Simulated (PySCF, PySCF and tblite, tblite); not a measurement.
# C₅H₉FO: a path driven as ring inversion, and NMR exchange

How fast is ring inversion in C₅H₉FO (`F[C@H]1CCCCO1`), and when do the exchanging lines merge?

Programs: PySCF 2.14.0 with density-fitted response routines of our own, and tblite 0.8.0. All values are computed, except where a source is named. Atoms count from 0 throughout.

## 1. The starting structure

16 atoms, charge 0, multiplicity 1; geometry from: force field or distance geometry start.

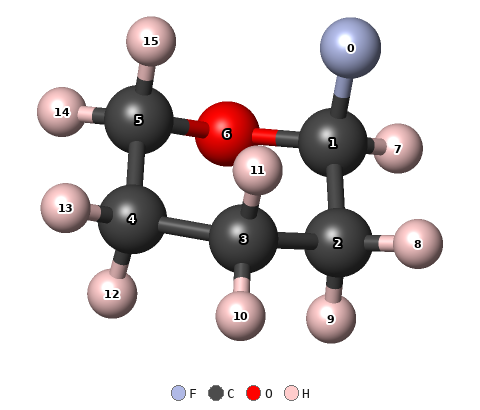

The starting geometry (fluorine light blue, carbon dark grey, oxygen red, hydrogen pink), atoms numbered.

## 2. GFN2-xTB relaxation, start minimum

Job settings and geometry (Å):

```
{"job": {"xc": "GFN2-xTB", "basis": "xTB", "kind": "relax"}, "charge": 0, "multiplicity": 1}
F     -1.104100     1.209800     1.410900
C     -0.633300     1.401900     0.146300
C      0.866600     1.068900     0.130700
C      1.093300    -0.399700     0.406600
C      0.203700    -1.276100    -0.461300
C     -1.251700    -0.820900    -0.385300
O     -1.367800     0.561900    -0.728400
H     -0.798300     2.444700    -0.119400
H      1.398200     1.676600     0.865300
H      1.255000     1.304600    -0.861400
H      2.145100    -0.660600     0.252300
H      0.867400    -0.617000     1.470800
H      0.543300    -1.182600    -1.496500
H      0.296800    -2.328000    -0.183600
H     -1.858500    -1.383700    -1.088300
H     -1.663400    -0.991000     0.630000
```

Command:

```bash
OMP_NUM_THREADS=1 python ens_run.py task.json out
```

This one command runs the whole study; its stages follow in the order run.

What it wrote:

```text
step      E/eV     max force
  0    -656.06809    1.475
  1    -656.11844    0.407
  2    -656.13117    0.382
  3    -656.14313    0.349
  4    -656.15113    0.313
  5    -656.15549    0.151
  6    -656.15804    0.115
  7    -656.15998    0.147
  8    -656.16165    0.139
  9    -656.16275    0.078
 10    -656.16362    0.077
 11    -656.16462    0.103
 12    -656.16579    0.127
 13    -656.16692    0.101
 14    -656.16781    0.065
 15    -656.16850    0.082
 16    -656.16916    0.076
 17    -656.16975    0.057
 18    -656.17020    0.049
 19    -656.17058    0.065
 20    -656.17095    0.072
 21    -656.17130    0.052
 22    -656.17162    0.042
 23    -656.17190    0.040
 24    -656.17217    0.050
 25    -656.17239    0.038
 26    -656.17253    0.027
 27    -656.17262    0.026
 28    -656.17270    0.026
 29    -656.17279    0.026
 30    -656.17288    0.021
 31    -656.17294    0.015
 32    -656.17298    0.015
 33    -656.17301    0.012
 34    -656.17303    0.011
 35    -656.17304    0.008
 36    -656.17305    0.008
 37    -656.17306    0.007
 38    -656.17306    0.007
 39    -656.17307    0.006
 40    -656.17307    0.006
 41    -656.17308    0.007
 42    -656.17309    0.006
 43    -656.17309    0.005
 44    -656.17309    0.003
 45    -656.17310    0.002
```

Relaxing gained 0.105 eV and moved the atoms by 0.07 Å on average (rms).

## 3. Relaxed scan, ring torsion 2 driven

Job settings and geometry (Å):

```
{"job": {"xc": "GFN2-xTB", "basis": "xTB", "coordinate": [["t", [2, 3, 4, 5], 1.0]], "kind": "drive"}, "charge": 0, "multiplicity": 1}
F     -1.064654     1.311473     1.456449
C     -0.622587     1.375514     0.136849
C      0.870493     1.049669     0.117145
C      1.083528    -0.427603     0.441798
C      0.225886    -1.268369    -0.501198
C     -1.229506    -0.830808    -0.366426
O     -1.392861     0.556505    -0.648710
H     -0.822681     2.404688    -0.191211
H      1.377980     1.688227     0.840360
H      1.246720     1.275959    -0.881868
H      2.138559    -0.685862     0.340342
H      0.782501    -0.615898     1.474701
H      0.554273    -1.117573    -1.531686
H      0.308149    -2.328412    -0.260282
H     -1.871956    -1.339915    -1.086356
H     -1.591444    -1.038650     0.648682
```

What it wrote:

```text
point  coordinate     E/eV
  0    -43.300     -656.11604
  1    -29.600     -655.98473
  2    -15.400     -655.83753
  3     -0.600     -655.73143
  4     14.300     -655.71155
  5     29.100     -655.77740
  6     43.300     -655.88681
  7     57.000     -655.98209
```

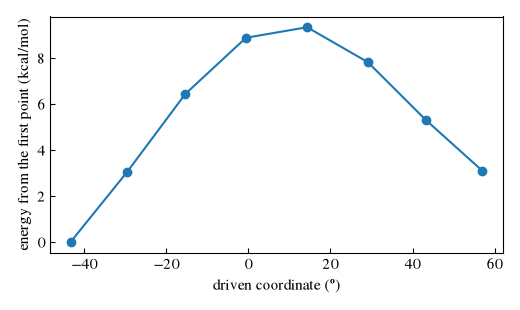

Energy along the scan.

## 4. Relaxed scan, ring torsion 5 driven

Job settings and geometry (Å):

```
{"job": {"xc": "GFN2-xTB", "basis": "xTB", "coordinate": [["t", [5, 6, 1, 2], 1.0]], "kind": "drive"}, "charge": 0, "multiplicity": 1}
F     -1.320893     1.111210     1.365002
C     -0.616741     1.336205     0.182086
C      0.867558     1.022193     0.431680
C      1.218904    -0.338311    -0.172305
C      0.060373    -1.292274     0.098910
C     -1.168802    -0.797547    -0.667731
O     -1.186529     0.621190    -0.836155
H     -0.782349     2.395532    -0.054025
H      1.029666     1.012305     1.510486
H      1.484888     1.807576    -0.002939
H      1.358438    -0.239246    -1.250841
H      2.145647    -0.713896     0.261244
H      0.298755    -2.307421    -0.217132
H     -0.146932    -1.305693     1.170698
H     -1.180918    -1.191878    -1.686857
H     -2.090635    -1.105301    -0.158795
```

What it wrote:

```text
point  coordinate     E/eV
  0     46.200     -655.97652
  1     32.000     -655.91772
  2     17.600     -655.85819
  3      3.000     -655.81842
  4    -11.800     -655.82198
  5    -26.400     -655.86728
  6    -40.900     -655.94364
  7    -54.800     -656.00579
```

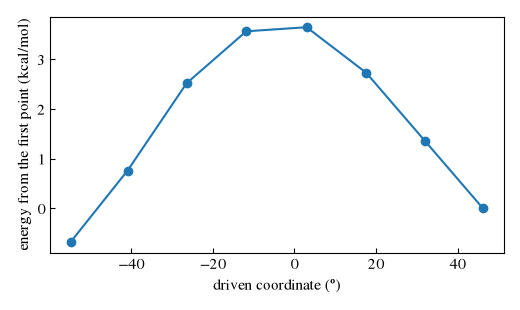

Energy along the scan.

## 5. Nudged elastic band, leg 1

Job settings and geometry (Å):

```
{"job": {"xc": "GFN2-xTB", "basis": "xTB", "kind": "neb"}, "charge": 0, "multiplicity": 1}
F     -1.064654     1.311473     1.456449
C     -0.622587     1.375514     0.136849
C      0.870493     1.049669     0.117145
C      1.083528    -0.427603     0.441798
C      0.225886    -1.268369    -0.501198
C     -1.229506    -0.830808    -0.366426
O     -1.392861     0.556505    -0.648710
H     -0.822681     2.404688    -0.191211
H      1.377980     1.688227     0.840360
H      1.246720     1.275959    -0.881868
H      2.138559    -0.685862     0.340342
H      0.782501    -0.615898     1.474701
H      0.554273    -1.117573    -1.531686
H      0.308149    -2.328412    -0.260282
H     -1.871956    -1.339915    -1.086356
H     -1.591444    -1.038650     0.648682
```

What it wrote:

```text
image   E - E0 / eV
  0       0.0000
  1       0.1000
  2       0.3135
  3       0.4575
  4       0.4189
  5       0.2679
  6       0.1673
```

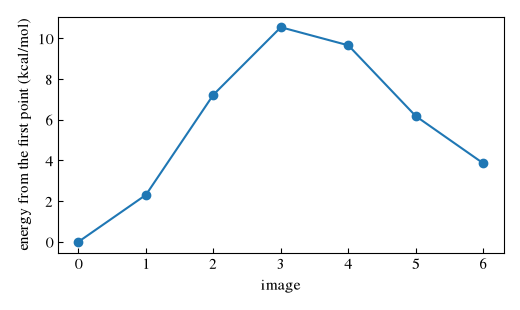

Energy along the band.

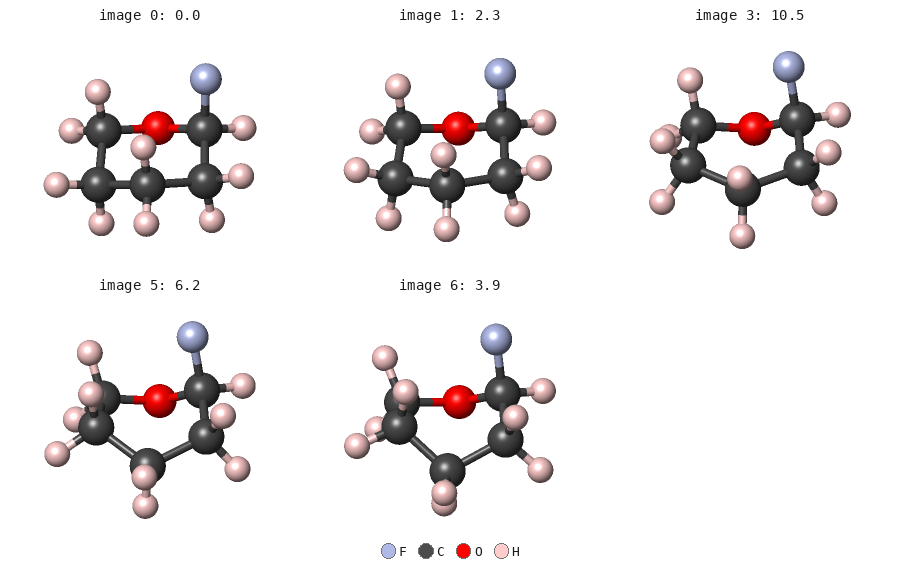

Images along the band, with energies in kcal/mol.

## 6. Saddle search, leg 1

Job settings and geometry (Å):

```
{"job": {"xc": "GFN2-xTB", "basis": "xTB", "kind": "saddle"}, "charge": 0, "multiplicity": 1}
F     -1.261696     1.109782     1.384538
C     -0.648433     1.363730     0.164366
C      0.850686     1.110306     0.276694
C      1.243502    -0.375911     0.171744
C      0.124640    -1.370216    -0.217180
C     -1.253713    -0.763483    -0.535530
O     -1.245164     0.626197    -0.826483
H     -0.854399     2.421135    -0.051911
H      1.200332     1.528059     1.220945
H      1.311315     1.675196    -0.534241
H      2.041386    -0.457719    -0.567162
H      1.664242    -0.691298     1.126006
H      0.459533    -1.939827    -1.083574
H     -0.011233    -2.079505     0.599795
H     -1.676489    -1.226094    -1.428444
H     -1.944508    -0.930352     0.300437
```

What it wrote:

```text
step      E/eV     max force
  0    -655.71564   0.0412
  1    -655.71126   0.0922
  2    -655.71337   0.0330
  3    -655.71171   0.0450
  4    -655.71329   0.0641
  5    -655.71713   0.0593
  6    -655.72371   0.0369
  7    -655.73338   0.0865
  8    -655.72760   0.0217
  9    -655.73352   0.0359
 10    -655.74010   0.0391
 11    -655.74726   0.0301
 12    -655.75777   0.0557
 13    -655.76895   0.0638
 14    -655.78028   0.0867
 15    -655.79141   0.1128
 16    -655.80279   0.0432
 17    -655.81464   0.0913
 18    -655.80807   0.0276
 19    -655.81483   0.0400
 20    -655.82093   0.0470
 21    -655.82637   0.0295
 22    -655.83222   0.0650
 23    -655.82905   0.0188
 24    -655.83227   0.0260
 25    -655.83494   0.0283
 26    -655.83706   0.0164
 27    -655.83887   0.0418
 28    -655.83798   0.0088
 29    -655.83893   0.0148
 30    -655.83951   0.0164
 31    -655.83972   0.0073
 32    -655.83973   0.0010
lowest wavenumbers (cm-1): -166.5 71.7 275.3 372.0 439.0 464.3
```

Point group C1; 1 imaginary mode, 166i cm⁻¹, carried by C2, C3, H8, H9. It was not shown to link both ends.

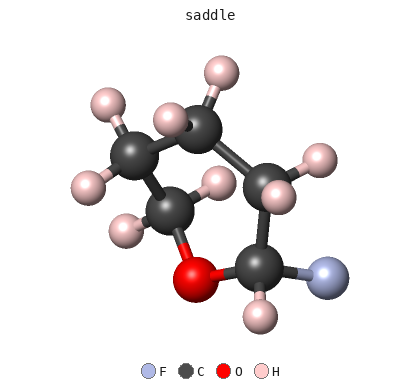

The saddle point.

## 7. Saddle search, leg 1

Job settings and geometry (Å):

```
{"job": {"xc": "GFN2-xTB", "basis": "xTB", "kind": "saddle"}, "charge": 0, "multiplicity": 1}
F     -1.275445     1.091624     1.373038
C     -0.643832     1.359657     0.164371
C      0.853532     1.105850     0.306072
C      1.252160    -0.370796     0.119451
C      0.109180    -1.369512    -0.163405
C     -1.247251    -0.760597    -0.566133
O     -1.225985     0.632558    -0.841084
H     -0.849603     2.418914    -0.042113
H      1.160594     1.471986     1.285963
H      1.345681     1.714065    -0.452941
H      1.955886    -0.417617    -0.712388
H      1.787839    -0.710048     1.005449
H      0.440488    -2.049920    -0.947369
H     -0.060782    -1.968588     0.731928
H     -1.619195    -1.208939    -1.488469
H     -1.983267    -0.938637     0.227628
```

What it wrote:

```text
step      E/eV     max force
  0    -655.71155   0.1475
  1    -655.71062   0.0815
  2    -655.71588   0.1129
  3    -655.72452   0.1169
  4    -655.73535   0.1385
  5    -655.74816   0.1305
  6    -655.75987   0.0888
  7    -655.77394   0.1033
  8    -655.78877   0.0943
  9    -655.80214   0.1528
 10    -655.80911   0.2766
 11    -655.80790   0.0389
 12    -655.81468   0.0422
 13    -655.82083   0.0437
 14    -655.82620   0.0477
 15    -655.83074   0.0447
 16    -655.83561   0.0403
 17    -655.83822   0.1089
 18    -655.83747   0.0136
 19    -655.83901   0.0359
 20    -655.83824   0.0085
 21    -655.83905   0.0081
 22    -655.83962   0.0230
 23    -655.83972   0.0073
 24    -655.83973   0.0010
lowest wavenumbers (cm-1): -166.5 71.8 275.3 372.0 439.0 464.3
```

Point group C1; 1 imaginary mode, 166i cm⁻¹, carried by C2, C3, H8, H9. It was not shown to link both ends.

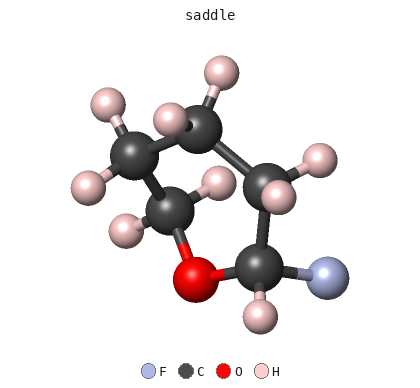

The saddle point.

## 8. Nudged elastic band, leg 2

Job settings and geometry (Å):

```
{"job": {"xc": "GFN2-xTB", "basis": "xTB", "kind": "neb"}, "charge": 0, "multiplicity": 1}
F     -1.320893     1.111210     1.365002
C     -0.616741     1.336205     0.182086
C      0.867558     1.022193     0.431680
C      1.218904    -0.338311    -0.172305
C      0.060373    -1.292274     0.098910
C     -1.168802    -0.797547    -0.667731
O     -1.186529     0.621190    -0.836155
H     -0.782349     2.395532    -0.054025
H      1.029666     1.012305     1.510486
H      1.484888     1.807576    -0.002939
H      1.358438    -0.239246    -1.250841
H      2.145647    -0.713896     0.261244
H      0.298755    -2.307421    -0.217132
H     -0.146932    -1.305693     1.170698
H     -1.180918    -1.191878    -1.686857
H     -2.090635    -1.105301    -0.158795
```

What it wrote:

```text
image   E - E0 / eV
  0       0.0000
  1       0.0636
  2       0.1625
  3       0.1906
  4       0.1132
  5       0.0279
  6      -0.0089
```

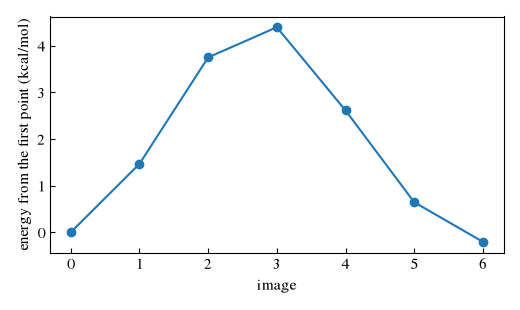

Energy along the band.

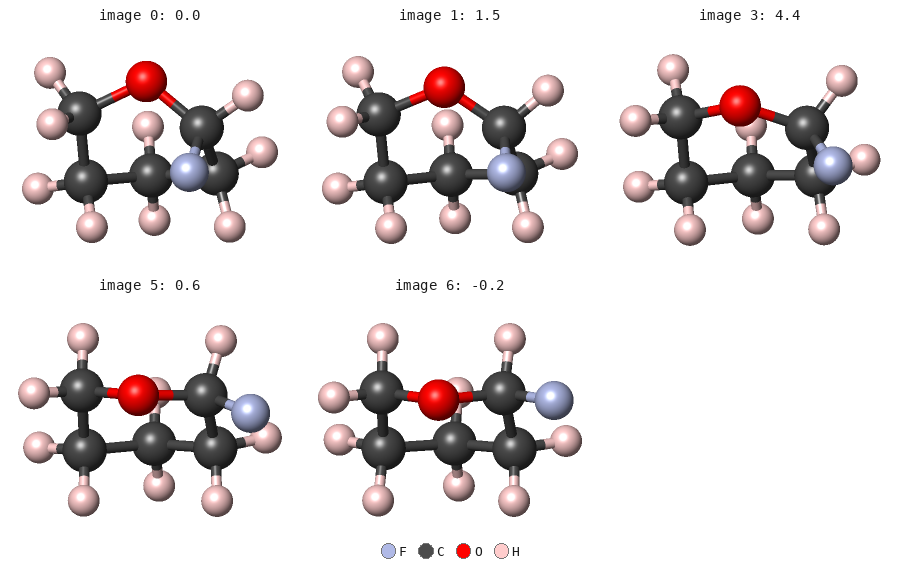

Images along the band, with energies in kcal/mol.

## 9. Saddle search, leg 2

Job settings and geometry (Å):

```
{"job": {"xc": "GFN2-xTB", "basis": "xTB", "kind": "saddle"}, "charge": 0, "multiplicity": 1}
F     -1.135691     1.870409     1.409622
C     -0.641351     1.388939     0.201731
C      0.815035     0.966324     0.465978
C      1.202215    -0.354363    -0.189504
C      0.084450    -1.354723     0.076070
C     -1.163578    -0.847442    -0.626859
O     -1.563046     0.453195    -0.225209
H     -0.688832     2.262190    -0.472600
H      0.921192     0.864592     1.548083
H      1.476761     1.769295     0.140459
H      1.331670    -0.224632    -1.266496
H      2.148980    -0.700702     0.225962
H      0.335556    -2.344351    -0.305731
H     -0.099425    -1.424566     1.149444
H     -0.995164    -0.841041    -1.714892
H     -2.028774    -1.483124    -0.416058
```

What it wrote:

```text
step      E/eV     max force
  0    -655.81521   0.0365
  1    -655.81494   0.1385
  2    -655.81466   0.0302
  3    -655.81543   0.0561
  4    -655.81578   0.0272
  5    -655.81576   0.0175
  6    -655.81577   0.0000
lowest wavenumbers (cm-1): -146.3 88.1 314.8 386.3 416.5 446.9
```

Point group C1; 1 imaginary mode, 146i cm⁻¹, carried by O6, F0, C5. Steps downhill from it reached both ends.

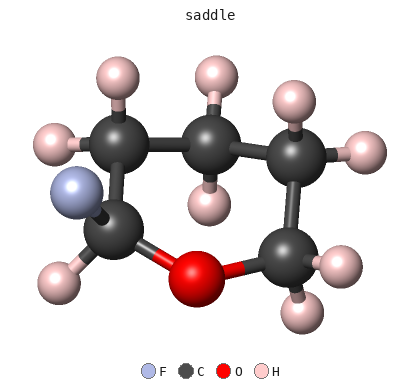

The saddle point.

## 10. Shieldings, start: PBE0/pcSseg-1

Job settings and geometry (Å):

```
{"job": {"kind": "nmr", "xc": "PBE0", "basis": "pcSseg-1", "pop": false}, "charge": 0, "multiplicity": 1}
F     -1.064654     1.311473     1.456449
C     -0.622587     1.375514     0.136849
C      0.870493     1.049669     0.117145
C      1.083528    -0.427603     0.441798
C      0.225886    -1.268369    -0.501198
C     -1.229506    -0.830808    -0.366426
O     -1.392861     0.556505    -0.648710
H     -0.822681     2.404688    -0.191211
H      1.377980     1.688227     0.840360
H      1.246720     1.275959    -0.881868
H      2.138559    -0.685862     0.340342
H      0.782501    -0.615898     1.474701
H      0.554273    -1.117573    -1.531686
H      0.308149    -2.328412    -0.260282
H     -1.871956    -1.339915    -1.086356
H     -1.591444    -1.038650     0.648682
```

What it wrote:

```text
coarse grid: 13184 points
cycle   1  E = -370.4204360228  dE =  9.190e-01  |g| = 7.094e-01  |ddm| = 3.411e+00
cycle   2  E = -370.3584115052  dE =  6.202e-02  |g| = 9.593e-01  |ddm| = 1.085e+00
cycle   3  E = -370.5104216116  dE = -1.520e-01  |g| = 6.926e-02  |ddm| = 6.454e-01
cycle   4  E = -370.5111601505  dE = -7.385e-04  |g| = 3.341e-02  |ddm| = 6.598e-02
cycle   5  E = -370.5113995552  dE = -2.394e-04  |g| = 7.315e-03  |ddm| = 2.964e-02
cycle   6  E = -370.5114080157  dE = -8.461e-06  |g| = 2.931e-03  |ddm| = 6.729e-03
final grid: 127200 points
cycle   7  E = -370.5714676183  dE = -4.034e-05  |g| = 1.313e-02  |ddm| = 3.145e-02
cycle   8  E = -370.5714312525  dE =  3.637e-05  |g| = 1.948e-02  |ddm| = 2.037e-02
cycle   9  E = -370.5714998435  dE = -6.859e-05  |g| = 1.157e-03  |ddm| = 1.265e-02
cycle  10  E = -370.5715001154  dE = -2.720e-07  |g| = 3.439e-04  |ddm| = 1.185e-03
cycle  11  E = -370.5715001373  dE = -2.187e-08  |g| = 8.966e-05  |ddm| = 3.231e-04
cycle  12  E = -370.5715001382  dE = -9.744e-10  |g| = 3.560e-05  |ddm| = 6.792e-05
cycle  13  E = -370.5715001384  dE = -1.961e-10  |g| = 4.298e-06  |ddm| = 2.872e-05
converged SCF energy = -370.5715001384

GIAO shielding tensors (ppm)
atom      isotropic    diamagn.    paramagn.     s11        s22        s33       span
  0 F      333.772     476.113    -142.341    226.935    368.851    405.529    178.594
  1 C       76.420     240.652    -164.233     49.747     74.396    105.115     55.368
  2 C      152.841     249.261     -96.420    138.842    154.798    164.883     26.041
  3 C      165.646     246.842     -81.196    155.786    167.827    173.325     17.539
  4 C      157.909     248.487     -90.578    150.902    156.317    166.508     15.606
  5 C      122.277     244.142    -121.865     96.995    114.785    155.050     58.055
  6 O      244.630     396.049    -151.419    170.056    246.828    317.006    146.950
  7 H       25.861      28.047      -2.186     22.861     24.377     30.347      7.486
  8 H       29.900      29.772       0.128     26.520     27.363     35.816      9.296
  9 H       30.180      30.733      -0.553     26.979     27.978     35.583      8.604
 10 H       30.096      29.848       0.248     25.219     27.676     37.393     12.174
 11 H       29.737      30.660      -0.923     26.390     28.142     34.679      8.289
 12 H       30.039      30.497      -0.458     26.455     28.066     35.595      9.140
 13 H       30.327      29.818       0.508     26.224     27.673     37.082     10.858
 14 H       27.848      28.602      -0.754     23.122     26.984     33.439     10.317
 15 H       27.451      29.610      -2.159     23.358     26.705     32.291      8.933
```

Wall time 13 s (1 thread of Intel Xeon 6975P-C, shared host); peak memory 0.76 GiB.

In short: HOMO -7.85 eV, LUMO 1.40 eV; dipole 2.09 D.

[end of part 1 of 2]
